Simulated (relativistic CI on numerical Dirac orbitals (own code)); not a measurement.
```
atom Co  Z=27  charge=4  electrons=23
nucleus A=59  rms_radius_fm=3.7875
hamiltonian dirac-coulomb  breit=on  qed=on  c_scale=1
orbitals kli  potential=per-configuration
slater_scale 0.7
correlation none
mixing on
configurations
  [Ar] 3d5
  [Ne] 3s2 3p5 3d6
end
absorption M2,3 T=80 lorentz=0.8 gauss=0.3
crystal_field Oh 10Dq=11300
```

Multiplet model: relativistic Dirac–Coulomb–Breit theory, one configuration a step, Slater integrals scaled by 0.7, 80 K, Voigt broadening (Lorentzian 0.8 eV, Gaussian 0.3 eV full widths), computed with a radial Dirac CI code.

The M₂,₃ X-ray absorption spectrum that results:

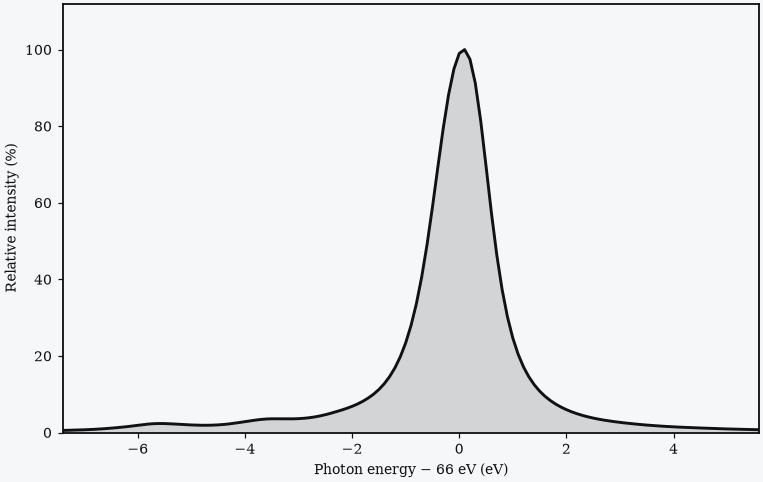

The main maxima lie at 66.1 eV (100), heights in % of the largest; the centroid is at 65.9 eV. The ground state has S = 2.50.

Known limits: free-ion energies, so absolute edge positions are off by a few eV from solids; core and valence shell share one n, so the strongest features autoionise and are far broader and can lie several eV off in experiment.
